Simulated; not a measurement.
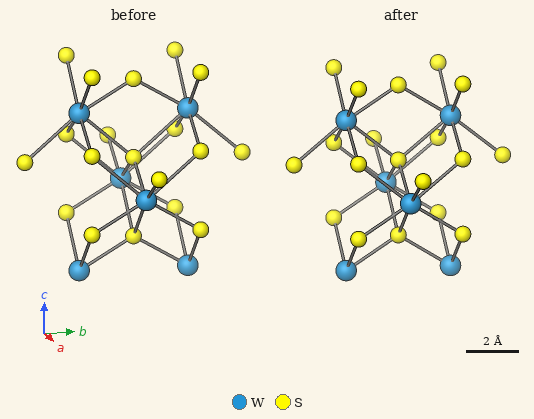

The structure of crystalline WS$_{2}$ (built on the tetragonal zirconia_137 type) (coarse preliminary run) before (left) and after (right) a relaxation, at one scale.

A ball-and-stick model of the atoms within 5.0 Å of the atom that moves most (axes of the cell of the calculation), seen slightly off an axis.

Case: tetragonal zirconia type (P4_2/nmc, No. 137).

Method: DFT PBE, scalar-relativistic, plane waves, PAW.

Input
```yaml
crystal:
  lattice:
    - [4.3426507908, 0.0, 0.0]
    - [0.0, 4.3426507908, 0.0]
    - [0.0, 0.0, 6.2517458201]
  atoms:
    - { symbol: W, position: [0.0, 0.0, 0.0], spin: 1.24 }
    - { symbol: W, position: [0.5, 0.5, 0.5], spin: 1.24 }
    - { symbol: S, position: [0.0, 0.5, 0.203] }
    - { symbol: S, position: [0.0, 0.5, 0.703] }
    - { symbol: S, position: [0.5, 0.0, 0.297] }
    - { symbol: S, position: [0.5, 0.0, 0.797] }
basis:
  ecutwfc: 420
kpoints:
  mp_grid: { grid: [4, 4, 4] }
hamiltonian:
  xc: pbe
scf:
  occupations: { method: gaussian, width: 0.1 }
  lower_state_search: "off"
output:
  forces: true
  stress: true
  eigenvalues: true
  populations: true
magnetization:
  spin_polarized: true
relax:
  adjacent_minimum: "off"
  f_tol: 0.04
  max_steps: 70
  cell: { stress_tol: 0.4 }
```

Command:
```bash
dft run input.yaml --threads 1 --pin off --max-ram 2560MiB --backend cpu --events-out ev --progress --plain --runs-dir out
```

> What changed between the two?

After 3 accepted moves (6 points after the start) the energy has fallen by 104 meV per atom. Largest force component: 0.16 eV/Å at the start, 0.0028 eV/Å at the end. The pressure goes from −11.62 to −0.14 GPa. The line search rejected the trial steps at points 3, 4 of the run. At 1 point the geometry stayed and the basis and grid were re-selected for the new cell (energy shift of 0.3 meV per atom at most each time). The largest moves relative to the cell, 0.100 Å, are those of S3, S4, S5 and S6. S4 goes along +c. W stays in place. The volume changes by −12.0 %, with a = b 4.343 → 4.170 Å (−4.0 %), c 6.252 → 5.966 Å (−4.6 %). Among the contacts that change: W1–S4 2.857 → 2.673 Å, W1–S3 2.515 → 2.463 Å. Bond angles that change, for instance: W1–S3–W1 119.4° → 115.7°, W2–S3–W2 98.9° → 102.5°. The space group stays P4_2/nmc (No. 137).

The PBE cell relaxation behind this (6 atoms in its input) took 1.8 min of wall time on one thread of Intel Xeon Platinum 8259CL (Skylake/Cascade Lake), with a peak memory of 0.5 GiB. The host was shared, so the time is rough. The program was a development build.
